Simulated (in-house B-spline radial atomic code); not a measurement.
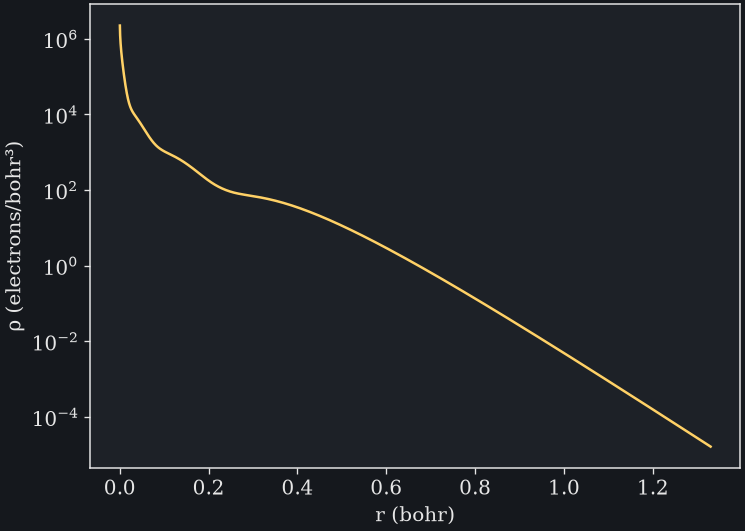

System: the Po³⁴⁺ ion, configuration [Kr] 4d10 4f4 (open shells shared over both j by 2j + 1). Computed with an in-house B-spline radial code: Dirac-Hartree-Fock, average of configuration, Fermi nucleus, basis-set limit.

The plot shows the electron density ρ(r) on a logarithmic scale.

**Read the plot.**

The density falls from 2.3×10⁶ electrons/bohr³ at the inner end (r = 0.00024 bohr) to 0.001 at r = 1.09 bohr, a common measure of the size of an atom or ion. The steps in the slope mark the shells; the radial density has its minima at 0.021, 0.085 and 0.25 bohr.

A run of the calculation behind this took 0.83 s (wall time) on one thread (processor not recorded).
